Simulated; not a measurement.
# 10 HCl in a periodic box: molecular dynamics

Aim: see how the packed molecules move, order and perhaps react. The start is relaxed first. Runs: 300 steps of 0.5 fs under a Langevin thermostat at 300 K; 400 steps of 0.5 fs under a Langevin thermostat at 300 K. The molecules were packed at random to 1.187 g/cm³.

Program: an electronic-structure code. Level of theory: DFT PBE+D3(BJ), plane waves, PAW, scalar-relativistic, no spin polarisation. These are calculated values, not measurements.

## (1) The system as given

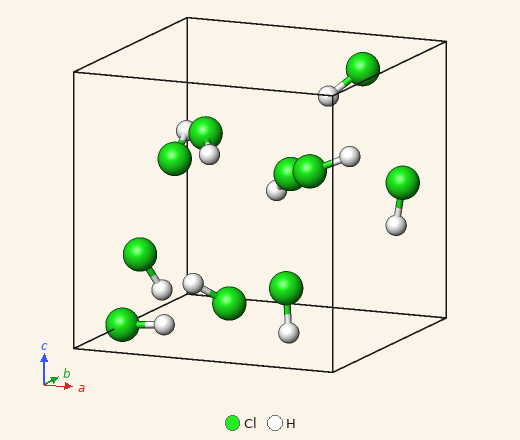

The starting structure, seen slightly off an axis (chlorine green, hydrogen white). Each atom of the cell is drawn once.

The coordinates stand in the first input below.

## (2) Relaxing the start

Input file input.yaml:

```yaml
accuracy: low
crystal:
  lattice:
    - [7.98957, 0.0, 0.0]
    - [0.0, 7.98957, 0.0]
    - [0.0, 0.0, 7.98957]
  atoms:
    - { symbol: Cl, position: [0.1488881, 0.1783519, 0.2958096] }
    - { symbol: H, position: [0.2059185, 0.2416678, 0.160146] }
    - { symbol: Cl, position: [0.0762145, 0.6506823, 0.5423146] }
    - { symbol: H, position: [0.0597293, 0.7926556, 0.6146875] }
    - { symbol: Cl, position: [0.6817427, 0.2498513, 0.2055384] }
    - { symbol: H, position: [0.693768, 0.2456985, 0.0458382] }
    - { symbol: Cl, position: [0.4212884, 0.1344531, 0.7657306] }
    - { symbol: H, position: [0.4952747, -0.0008199, 0.7222193] }
    - { symbol: Cl, position: [0.4531338, 0.8118117, 0.4881161] }
    - { symbol: H, position: [0.3573123, 0.9068823, 0.4018269] }
    - { symbol: Cl, position: [0.7229121, 0.8325209, 0.8867451] }
    - { symbol: H, position: [0.635172, 0.7285824, 0.802102] }
    - { symbol: Cl, position: [0.2566957, 0.7195347, 0.0212107] }
    - { symbol: H, position: [0.1594766, 0.6230126, 0.1042646] }
    - { symbol: Cl, position: [0.7480055, 0.3063803, 0.6228938] }
    - { symbol: H, position: [0.89439, 0.3254652, 0.68513] }
    - { symbol: Cl, position: [0.8180245, 0.9660661, 0.457718] }
    - { symbol: H, position: [0.790091, 0.9721567, 0.3000835] }
    - { symbol: Cl, position: [-0.0129042, 0.3933317, 0.9853906] }
    - { symbol: H, position: [0.1467249, 0.3964954, 0.9986024] }
basis:
  ecutwfc: 420.0
kpoints:
  mp_grid: { grid: [1, 1, 1] }
hamiltonian:
  xc: pbe
  dispersion: d3bj
scf:
  occupations: { method: fermi_dirac, width: 0.05 }
  lower_state_search: "off"
relax:
  f_tol: 0.3
  max_steps: 15
  adjacent_minimum: "off"
```

Started as:

```console
dft run input.yaml --threads 1 --pin off --max-ram 3072MiB --backend cpu --events-out ev --progress --plain --runs-dir out
```

Standard output, shortened:

```text
Warning: RAYON_NUM_THREADS=1 ignored (pool sized by the plan → 1); use --threads N
[...]
Pseudopotentials: kind: paw
Pseudopotential: Cl, paw, valence charge 7, recommended cutoff 420 eV (normal), Cl.paw
Pseudopotential: H, paw, valence charge 1, recommended cutoff 420 eV (normal), H.paw
Functional definition: PBE
[...]
Crystal: 20 atoms, lattice volume = 510.000 Å³
Basis set: ecut = 420 eV, 9939 PW (Γ), exchange–correlation on 108×108×108 points (8 copies of the dense FFT grid, shifted against one another)
Bands: 60, of which v1, the nominal top of the filled ones, is band 40 counted from 1 (39 counted from 0)
Symmetry: 1 space group operations
Space group: P1 (ITA 1), of the structure as read, at distance tolerance 8.0e-5 Å
k-points: 1
[...]
SCF iter   1: F=—  HF=-10962.612138 eV  |F-HF|=—  |Δ(HF+E_count)|=         —  Δρ=1.61e-3  dr2=1.58e-2  ethr=1.77e-3  ⟨swp⟩=6.0  Hψ=265  notcnv=0  defer=7
[...]
relax step   1: F+E_penalty+E_count = -10962.60844183 eV  Δ(F+E_penalty+E_count) = +0.000e0 eV  max|allowed force component| = 7.121e-1 eV/Å  Δτ_max = 0.0000 Å  (6 SCF iters, dr2 threshold 1.00e-4 eV, accepted)
[...]
relax step   4: F+E_penalty+E_count = -10963.62961829 eV  Δ(F+E_penalty+E_count) = -2.433e-1 eV  max|allowed force component| = 5.962e-1 eV/Å  Δτ_max = 0.2000 Å  (5 SCF iters, dr2 threshold 1.00e-4 eV, accepted)
[...]
relax step   5: F+E_penalty+E_count = -10963.84726694 eV  Δ(F+E_penalty+E_count) = -2.176e-1 eV  max|allowed force component| = 7.274e-1 eV/Å  Δτ_max = 0.1949 Å  (5 SCF iters, dr2 threshold 1.00e-4 eV, accepted)
[...]
```

## (3) The output, continued: start relaxed

The log, continued:

```text
relax step   6: F+E_penalty+E_count = -10964.00293017 eV  Δ(F+E_penalty+E_count) = -1.557e-1 eV  max|allowed force component| = 6.196e-1 eV/Å  Δτ_max = 0.2000 Å  (5 SCF iters, dr2 threshold 1.00e-4 eV, accepted)
preconditioner: auto → Resta (q_TF=auto, 2.004 Å⁻¹)  ε∞=2.3  [insulator: Δε(μ)=5.285 eV  Ē_g=12.833 eV  σ=0.050 eV  W_gap=1.00  n_scr=80 (ndim 8)  ℏωp=14.7 eV  f_vac=0.241  D(μ)=0.00/eV (n_scr^D=0)  ε∞_Penn≈2.3]
relax step   7: F+E_penalty+E_count = -10964.14550708 eV  Δ(F+E_penalty+E_count) = -1.426e-1 eV  max|allowed force component| = 3.932e-1 eV/Å  Δτ_max = 0.1949 Å  (5 SCF iters, dr2 threshold 1.00e-4 eV, accepted)
preconditioner: auto → Resta (q_TF=auto, 2.004 Å⁻¹)  ε∞=2.3  [insulator: Δε(μ)=5.428 eV  Ē_g=12.852 eV  σ=0.050 eV  W_gap=1.00  n_scr=80 (ndim 8)  ℏωp=14.7 eV  f_vac=0.245  D(μ)=0.00/eV (n_scr^D=0)  ε∞_Penn≈2.3]
relax step   8: F+E_penalty+E_count = -10964.25012344 eV  Δ(F+E_penalty+E_count) = -1.046e-1 eV  max|allowed force component| = 4.300e-1 eV/Å  Δτ_max = 0.1989 Å  (7 SCF iters, accepted)
preconditioner: auto → Resta (q_TF=auto, 2.004 Å⁻¹)  ε∞=2.3  [insulator: Δε(μ)=5.407 eV  Ē_g=12.860 eV  σ=0.050 eV  W_gap=1.00  n_scr=80 (ndim 8)  ℏωp=14.7 eV  f_vac=0.242  D(μ)=0.00/eV (n_scr^D=0)  ε∞_Penn≈2.3]
relax step   9: F+E_penalty+E_count = -10964.32723571 eV  Δ(F+E_penalty+E_count) = -7.711e-2 eV  max|allowed force component| = 4.917e-1 eV/Å  Δτ_max = 0.1959 Å  (7 SCF iters, accepted)
preconditioner: auto → Resta (q_TF=auto, 2.004 Å⁻¹)  ε∞=2.3  [insulator: Δε(μ)=5.428 eV  Ē_g=12.863 eV  σ=0.050 eV  W_gap=1.00  n_scr=80 (ndim 8)  ℏωp=14.7 eV  f_vac=0.243  D(μ)=0.00/eV (n_scr^D=0)  ε∞_Penn≈2.3]
relax step  10: F+E_penalty+E_count = -10964.40979915 eV  Δ(F+E_penalty+E_count) = -8.256e-2 eV  max|allowed force component| = 2.800e-1 eV/Å  Δτ_max = 0.2000 Å  (5 SCF iters, dr2 threshold 1.00e-4 eV, accepted)
preconditioner: auto → Resta (q_TF=auto, 2.004 Å⁻¹)  ε∞=2.3  [insulator: Δε(μ)=5.402 eV  Ē_g=12.872 eV  σ=0.050 eV  W_gap=1.00  n_scr=80 (ndim 8)  ℏωp=14.7 eV  f_vac=0.241  D(μ)=0.00/eV (n_scr^D=0)  ε∞_Penn≈2.3]
relax step  11: F+E_penalty+E_count = -10964.40980208 eV  Δ(F+E_penalty+E_count) = -2.929e-6 eV  max|allowed force component| = 2.801e-1 eV/Å  Δτ_max = 0.0000 Å  (4 SCF iters, accepted)
preconditioner: auto → Resta (q_TF=auto, 2.004 Å⁻¹)  ε∞=2.3  [insulator: Δε(μ)=5.382 eV  Ē_g=12.844 eV  σ=0.050 eV  W_gap=1.00  n_scr=80 (ndim 8)  ℏωp=14.7 eV  f_vac=0.244  D(μ)=0.00/eV (n_scr^D=0)  ε∞_Penn≈2.3]
relax step  12: F+E_penalty+E_count = -10964.43472881 eV  Δ(F+E_penalty+E_count) = -2.493e-2 eV  max|allowed force component| = 8.218e-1 eV/Å  Δτ_max = 0.1996 Å  (7 SCF iters, accepted)
preconditioner: auto → Resta (q_TF=auto, 2.004 Å⁻¹)  ε∞=2.3  [insulator: Δε(μ)=5.403 eV  Ē_g=12.892 eV  σ=0.050 eV  W_gap=1.00  n_scr=80 (ndim 8)  ℏωp=14.7 eV  f_vac=0.245  D(μ)=0.00/eV (n_scr^D=0)  ε∞_Penn≈2.3]
relax step  13: F+E_penalty+E_count = -10964.52741590 eV  Δ(F+E_penalty+E_count) = -9.269e-2 eV  max|allowed force component| = 2.542e-1 eV/Å  Δτ_max = 0.2000 Å  (5 SCF iters, dr2 threshold 1.00e-4 eV, accepted)
preconditioner: auto → Resta (q_TF=auto, 2.004 Å⁻¹)  ε∞=2.3  [insulator: Δε(μ)=5.388 eV  Ē_g=12.904 eV  σ=0.050 eV  W_gap=1.00  n_scr=80 (ndim 8)  ℏωp=14.7 eV  f_vac=0.244  D(μ)=0.00/eV (n_scr^D=0)  ε∞_Penn≈2.3]
relax step  14: F+E_penalty+E_count = -10964.52741908 eV  Δ(F+E_penalty+E_count) = -3.182e-6 eV  max|allowed force component| = 2.549e-1 eV/Å  Δτ_max = 0.0000 Å  (4 SCF iters, accepted)
preconditioner: auto → Resta (q_TF=auto, 2.004 Å⁻¹)  ε∞=2.3  [insulator: Δε(μ)=5.362 eV  Ē_g=12.891 eV  σ=0.050 eV  W_gap=1.00  n_scr=80 (ndim 8)  ℏωp=14.7 eV  f_vac=0.245  D(μ)=0.00/eV (n_scr^D=0)  ε∞_Penn≈2.3]
relax step  15: F+E_penalty+E_count = -10964.54367642 eV  Δ(F+E_penalty+E_count) = -1.626e-2 eV  max|allowed force component| = 7.517e-1 eV/Å  Δτ_max = 0.1920 Å  (7 SCF iters, accepted)
preconditioner: auto → Resta (q_TF=auto, 2.004 Å⁻¹)  ε∞=2.3  [insulator: Δε(μ)=5.369 eV  Ē_g=12.932 eV  σ=0.050 eV  W_gap=1.00  n_scr=80 (ndim 8)  ℏωp=14.7 eV  f_vac=0.244  D(μ)=0.00/eV (n_scr^D=0)  ε∞_Penn≈2.3]
relax step  16: F+E_penalty+E_count = -10964.56823108 eV  Δ(F+E_penalty+E_count) = -2.455e-2 eV  max|allowed force component| = 2.551e-1 eV/Å  Δτ_max = 0.2000 Å  (5 SCF iters, dr2 threshold 1.00e-4 eV, accepted)
preconditioner: auto → Resta (q_TF=auto, 2.004 Å⁻¹)  ε∞=2.3  [insulator: Δε(μ)=5.269 eV  Ē_g=12.936 eV  σ=0.050 eV  W_gap=1.00  n_scr=80 (ndim 8)  ℏωp=14.7 eV  f_vac=0.244  D(μ)=0.00/eV (n_scr^D=0)  ε∞_Penn≈2.3]
relax step  17: F+E_penalty+E_count = -10964.56823367 eV  Δ(F+E_penalty+E_count) = -2.587e-6 eV  max|allowed force component| = 2.549e-1 eV/Å  Δτ_max = 0.0000 Å  (4 SCF iters, accepted)
Free energy (F): -10964.568234 eV
Harris-Foulkes:  -10964.568234 eV  (|F-HF|=1.93e-10)
Internal energy: -10964.568234 eV  (E = F + TS)
E sigma→0 (E₀):  -10964.568234 eV
Fermi energy:    -0.109714 eV
--- Per-component energies (eV) ---
  E_band       = -626.187622
[...]
  E_kinetic    = 1730.363107
  E_local      = -3924.604776  (includes V_loc(G=0)·N_el)
  E_nonlocal   = 301.608403
  E_hartree    = 1281.822606
  E_xc         = -1151.043938
  E_vxc        = -1322.425479  (∫ρ·V_xc dr)
  E_paw        = -6597.921765  (= ΣΔE_a)
  E_vpaw       = 25.235775  (= ΣTr[D̂ρ^β])
  E_aug_tail   = -0.009980  (compensation charges beyond the density's cutoff)
  E_ewald      = -2603.558203
  E_disp       = -1.223687  (pairwise vdW)
  E_smearing   = -0.000000  (= −TS)
  E_closure    = -0.000000  (closes the sum)
  Σ components = -10964.568234   (vs F -10964.568234, Δ=0.00e0)
--- Forces (eV/Å), atoms counted from 1 ---
  atom   1  Cl     0.03599706     0.00250222    -0.01159199
  atom   2  H     -0.01903689     0.00366346     0.01874398
  atom   3  Cl    -0.01319029     0.02426019    -0.00383579
  atom   4  H     -0.00355280    -0.02849288    -0.00702392
  atom   5  Cl    -0.00451891    -0.01227638    -0.01597539
  atom   6  H      0.02327367     0.00396527     0.02901715
  atom   7  Cl     0.01538451    -0.03514783    -0.05712109
  atom   8  H     -0.02479239     0.01472169     0.05304742
  atom   9  Cl    -0.02176163     0.02630201    -0.01190413
  atom  10  H      0.02196210    -0.00332024     0.01248514
  atom  11  Cl    -0.00923466    -0.02273725    -0.01397617
  atom  12  H      0.01795000     0.01434228     0.01625195
  atom  13  Cl     0.08966276     0.12264359     0.15082761
  atom  14  H      0.02187277    -0.01693104    -0.06427424
  atom  15  Cl    -0.03944559    -0.00562176     0.01136673
  atom  16  H      0.03733078     0.01638272    -0.01383240
  atom  17  Cl    -0.03214642     0.01811967    -0.03547332
  atom  18  H      0.01876294     0.00767627     0.02488804
  atom  19  Cl     0.11157662     0.12484620     0.02905573
  atom  20  H     -0.22608789    -0.25489331    -0.11065915
  max |Σ_I F_I| component: 1.61e-5 eV/Å
--- Relaxed structure (17 steps of the walk, 17 accepted, 0 SCFs on fresh bases) ---
  F+E_penalty+E_count = -10964.56823367 eV   max|allowed force component| = 2.549e-1 eV/Å
  atoms:
    - { symbol: Cl, position: [0.25565087481407023, 0.19265639974592788, 0.34198762421930895] }
    - { symbol: H, position: [0.3991786472742273, 0.22346142593474178, 0.26653434694759204] }
    - { symbol: Cl, position: [0.04558959776423017, 0.5999129340572943, 0.45759367684064794] }
    - { symbol: H, position: [-0.015384192518242306, 0.7524700988307005, 0.4715659167140027] }
    - { symbol: Cl, position: [0.637539495942712, 0.21274198415330073, 0.13618523976777105] }
    - { symbol: H, position: [0.5534377528131432, 0.1452764970933072, 0.009794901134013512] }
    - { symbol: Cl, position: [0.3713601324736998, 0.07999679392349524, 0.8270082601263206] }
    - { symbol: H, position: [0.45265671426592397, -0.0183728768560771, 0.7236809813753643] }
    - { symbol: Cl, position: [0.4648095123062457, 0.830598562505636, 0.4774833213761845] }
    - { symbol: H, position: [0.375784853836839, 0.9569056587757527, 0.41980896626813374] }
    - { symbol: Cl, position: [0.7514724349899666, 0.7807429857995632, 0.9137573384454833] }
    - { symbol: H, position: [0.7103959709080792, 0.6432760872274176, 0.8361186262634939] }
    - { symbol: Cl, position: [0.2721510356634551, 0.6637196414504573, 0.07301530612862102] }
    - { symbol: H, position: [0.1938808256600375, 0.6434763555897026, 0.2158349496374764] }
    - { symbol: Cl, position: [0.649766726338979, 0.43282011943066323, 0.6278419126798548] }
    - { symbol: H, position: [0.8009768570115862, 0.4665075864233095, 0.5775441729750111] }
    - { symbol: Cl, position: [0.8882186038718761, 1.009716033934743, 0.4997802334909946] }
    - { symbol: H, position: [0.7956506826915332, 1.0148418052024937, 0.3661958262964658] }
    - { symbol: Cl, position: [0.024824950210631077, 0.36128527566389146, 0.9047606291922436] }
    - { symbol: H, position: [0.12389692368100651, 0.48274723111367923, 0.9598756701210159] }
```

Run time: 26 s. Hardware: 1 thread of Intel Xeon Platinum 8488C (Sapphire Rapids), shared host; peak memory 0.49 GiB.

Relaxation path:

```csv
step,energy from step 1 (eV/cell),largest force component (eV/Å)
1,0.0000,0.7121
2,-0.4925,0.3466
3,-0.7779,0.7085
4,-1.0212,0.5962
5,-1.2388,0.7274
6,-1.3945,0.6196
7,-1.5371,0.3932
8,-1.6417,0.4300
9,-1.7188,0.4917
10,-1.8014,0.2800
11,-1.8014,0.2801
12,-1.8263,0.8218
13,-1.9190,0.2542
14,-1.9190,0.2549
15,-1.9352,0.7517
16,-1.9598,0.2551
17,-1.9598,0.2549
```

Step 1 is the start. Steps 11, 14, 17 solve the same geometry again.

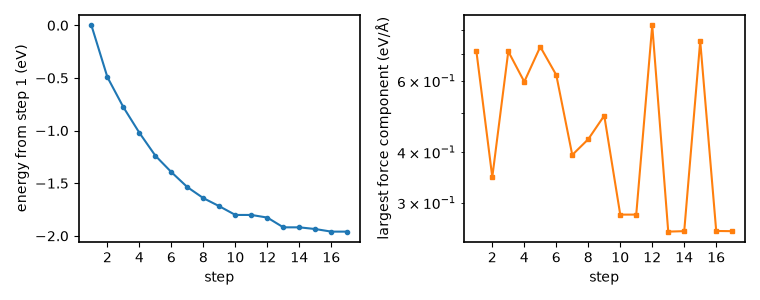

How energy and force went from step to step.

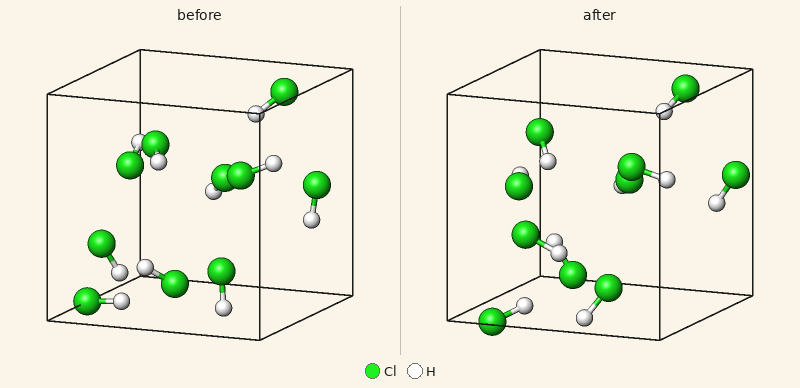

The structure before (left) and after (right), drawn at the same scale. Each atom of the cell is drawn once.

Largest move: H2, 1.77 Å.

## (4) Run 1

300 steps of 0.5 fs under a Langevin thermostat at 300 K, from the relaxed start. H is given a mass of 2.014 u.

Input file input.yaml:

```yaml
accuracy: low
crystal:
  lattice:
    - [7.98957, 0.0, 0.0]
    - [0.0, 7.98957, 0.0]
    - [0.0, 0.0, 7.98957]
  atoms:
    - { symbol: Cl, position: [0.25565087, 0.1926564, 0.34198762] }
    - { symbol: H, position: [0.39917865, 0.22346143, 0.26653435] }
    - { symbol: Cl, position: [0.0455896, 0.59991293, 0.45759368] }
    - { symbol: H, position: [-0.01538419, 0.7524701, 0.47156592] }
    - { symbol: Cl, position: [0.6375395, 0.21274198, 0.13618524] }
    - { symbol: H, position: [0.55343775, 0.1452765, 0.0097949] }
    - { symbol: Cl, position: [0.37136013, 0.07999679, 0.82700826] }
    - { symbol: H, position: [0.45265671, -0.01837288, 0.72368098] }
    - { symbol: Cl, position: [0.46480951, 0.83059856, 0.47748332] }
    - { symbol: H, position: [0.37578485, 0.95690566, 0.41980897] }
    - { symbol: Cl, position: [0.75147243, 0.78074299, 0.91375734] }
    - { symbol: H, position: [0.71039597, 0.64327609, 0.83611863] }
    - { symbol: Cl, position: [0.27215104, 0.66371964, 0.07301531] }
    - { symbol: H, position: [0.19388083, 0.64347636, 0.21583495] }
    - { symbol: Cl, position: [0.64976673, 0.43282012, 0.62784191] }
    - { symbol: H, position: [0.80097686, 0.46650759, 0.57754417] }
    - { symbol: Cl, position: [0.8882186, 1.00971603, 0.49978023] }
    - { symbol: H, position: [0.79565068, 1.01484181, 0.36619583] }
    - { symbol: Cl, position: [0.02482495, 0.36128528, 0.90476063] }
    - { symbol: H, position: [0.12389692, 0.48274723, 0.95987567] }
basis:
  ecutwfc: 420.0
kpoints:
  mp_grid: { grid: [1, 1, 1] }
hamiltonian:
  xc: pbe
  dispersion: d3bj
scf:
  occupations: { method: fermi_dirac, width: 0.05 }
  lower_state_search: "off"
md:
  timestep: 0.5
  n_steps: 300
  ensemble: nvt_langevin
  temperature: 300.0
  initial_velocities: maxwell_boltzmann
  seed: 577331
  friction: 0.02
  masses: [{ species: H, mass: 2.014 }]
```

Started as:

```console
dft run input.yaml --threads 1 --pin off --max-ram 3072MiB --backend cpu --events-out ev --progress --plain --runs-dir out
```

Standard output, shortened:

```text
Warning: md: disabling space-group detection — thermal motion breaks the input geometry's symmetry, so no spatial operation reduces the k-mesh or symmetrises the density; time reversal is kept, so that k and −k are solved as one point where they differ and the mesh holds both, and exact [...]
Warning: RAYON_NUM_THREADS=1 ignored (pool sized by the plan → 1); use --threads N
[...]
[... 3 set-up lines as earlier in the session ...]
[...]
md step     3: t =     1.50 fs  T =   277.2 K  F+E_penalty+E_count = -10964.54092142 eV  E_kin = 0.716658 eV  (6 SCF iters)
[...]
md step     6: t =     3.00 fs  T =   263.6 K  F+E_penalty+E_count = -10964.44822869 eV  E_kin = 0.681386 eV  (4 SCF iters)
[...]
md step     9: t =     4.50 fs  T =   268.3 K  F+E_penalty+E_count = -10964.39395437 eV  E_kin = 0.693678 eV  (4 SCF iters)
[...]
md step    12: t =     6.00 fs  T =   322.4 K  F+E_penalty+E_count = -10964.44802692 eV  E_kin = 0.833500 eV  (4 SCF iters)
md step    13: t =     6.50 fs  T =   332.4 K  F+E_penalty+E_count = -10964.47398469 eV  E_kin = 0.859335 eV  (4 SCF iters)
```

## (5) The output, continued: dynamics from the start

Output, continued, shortened:

```text
md step    14: t =     7.00 fs  T =   339.7 K  F+E_penalty+E_count = -10964.49634332 eV  E_kin = 0.878298 eV  (4 SCF iters)
[...]
md step    30: t =    15.00 fs  T =   255.9 K  F+E_penalty+E_count = -10964.31808376 eV  E_kin = 0.661443 eV  (6 SCF iters)
[...]
md step    46: t =    23.00 fs  T =   315.4 K  F+E_penalty+E_count = -10964.24316193 eV  E_kin = 0.815259 eV  (4 SCF iters)
[...]
  atom   3  Cl     0.00597182    -0.27692569     0.03554834
  atom   4  H     -0.14153078     0.21944941    -0.03432311
  atom   5  Cl     0.11735278     0.04115697    -0.06830027
  atom   6  H     -0.03891102    -0.00648761    -0.03414180
  atom   7  Cl    -0.51195314     0.52235665     0.59455676
  atom   8  H      0.53276284    -0.46866450    -0.35590857
[...]
--- MD trajectory: 300 steps, t = 0.0 → 150.0 fs ---
  final state: T = 231.6 K   F+E_penalty+E_count = -10964.08275333 eV   E_kin = 0.598641 eV
```

Wall time 6.2 min (1 thread of Intel Xeon Platinum 8488C (Sapphire Rapids), shared host); peak memory 0.5 GiB.

(Part 1 of 3 ends here.)
